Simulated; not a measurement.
**MgOF (slab): density, localisation and related maps**

The calculation's input:

```
crystal:
  lattice:
    - [3.2945171183, 0.0, 0.0]
    - [-1.6472585592, 2.8531355176, 0.0]
    - [0.0, 0.0, 17.0]
  atoms:
    - { symbol: Mg, position: [0.3333333333, 0.6666666667, 0.2352941176] }
    - { symbol: O, position: [0.6666666667, 0.3333333333, 0.2352941176] }
    - { symbol: F, position: [0.3333333333, 0.6666666667, 0.4547058824], spin: 1.0 }
basis:
  ecutwfc: 420
kpoints:
  mp_grid: { grid: [9, 9, 1] }
hamiltonian:
  xc: pbe
  pseudopotentials: { kind: paw, paw: { folder: soft_1 } }
  dispersion: d3bj
scf:
  occupations: { method: gaussian, width: 0.05 }
output:
  forces: true
  eigenvalues: true
  populations: true
  write_density: true
  write_potential: true
  elf: true
  volumetric_format: npy
magnetization:
  spin_polarized: true
efield:
  axis: 3
  dipole_correction: true
  ramp_width: 0.04
```

Command:

```sh
dft run input.yaml --threads 1 --pin off --max-ram 3072MiB --backend cpu --events-out ev --progress --plain --runs-dir out
```

A point of a scan over the structure, not its minimum; not relaxed (largest force 0.7 eV/Å); PAW files of the earlier set (soft_1); spin-polarised.

Method: DFT PBE+D3(BJ), scalar-relativistic, plane waves, PAW.

Core electrons are frozen (PAW), and the valence fields are smoothed inside the atomic spheres.

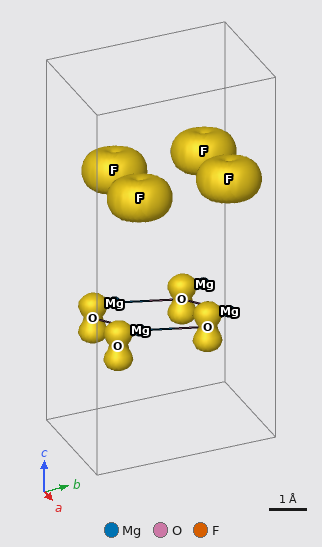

Figure 1. Isosurface of the spin density at +0.06 e/Å³ (yellow), seen slightly off an axis. Sticks mark near contacts.

Which atoms carry the moments, and with what signs?

The spin density sits on F: +0.9 μB in one cell of 3 atoms, with smaller moments on other sites: O (up to +0.09 μB): a single local moment. The cell of the calculation (3 atoms) carries 1.0 μB of net spin moment.

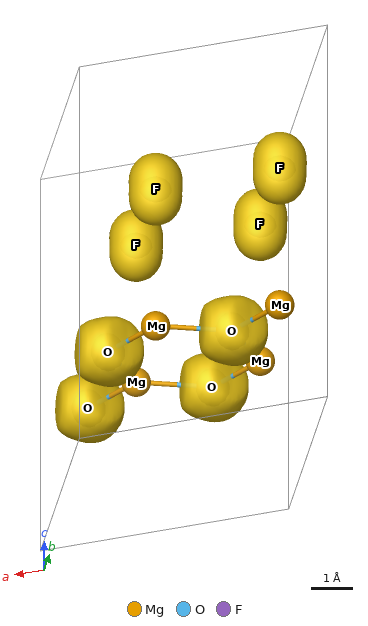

Figure 2. Isosurface of the electron localisation function at 0.75 (yellow), seen at an oblique angle. Only the valence region is drawn (cores and ρ < 0.01 e/Å³ removed). Sticks mark near contacts.

What do the ELF domains correspond to?

The surface consists of one region wrapped around F (its valence shell) and one region wrapped around O (its valence shell), counted in one cell of 3 atoms. Counts are for one cell; the picture repeats the cell along the surface. Along the contacts the grid gives the following. Mg–O (1.90 Å): the ELF peaks at about 0.85 in the valence shell of O, 0.7 Å from its nucleus, and is about 0.40 at the midpoint. F–F (3.29 Å): the ELF is about 0 at the midpoint (no shared electron pair shows on this line).

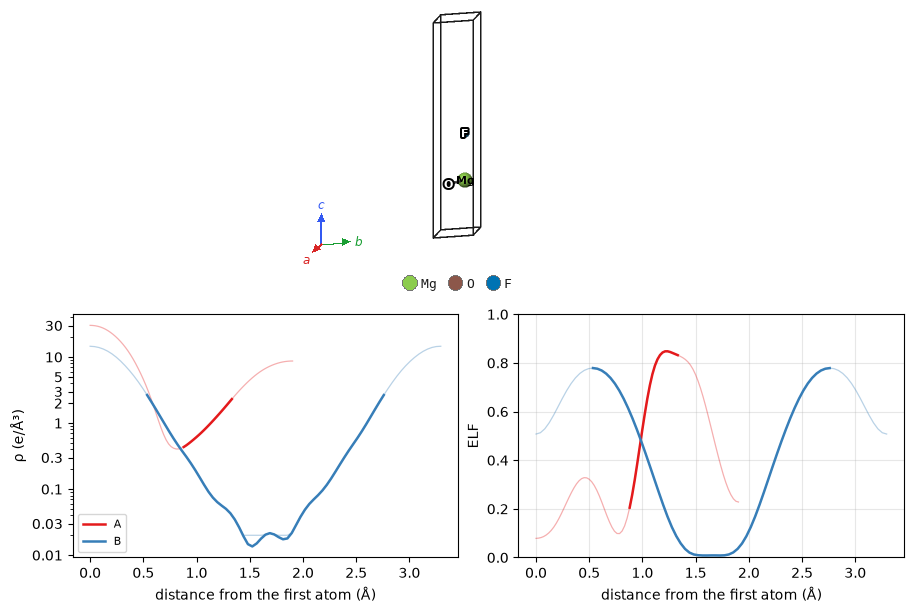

Figure 3. Valence electron density and ELF along straight lines between neighbouring atoms. Thin, pale parts lie inside the atomic spheres. The structure is drawn too.

Which curve belongs to which contact (F–F and Mg–O)? The first atom named is at distance zero.

Curve A: Mg–O (1.90 Å): the density is about 0.53 e/Å³ at the midpoint; the ELF peaks at about 0.85 in the valence shell of O, 0.7 Å from its nucleus, and is about 0.40 at the midpoint. Curve B: F–F (3.29 Å): ρ is about 0.02 e/Å³ halfway; the ELF is about 0 at the midpoint (no localised pair shows between them).

Does the calculation make it a metal, or give it a gap?

It is metallic or semimetallic at this level of theory: no gap opens.

Timing: the PBE+D3(BJ) single point behind this (3 atoms in its input) needed 16 s of wall time on one thread of Arm Neoverse V1, with a peak memory of 0.38 GiB. The host was shared, so the time is rough. The program was a development build.
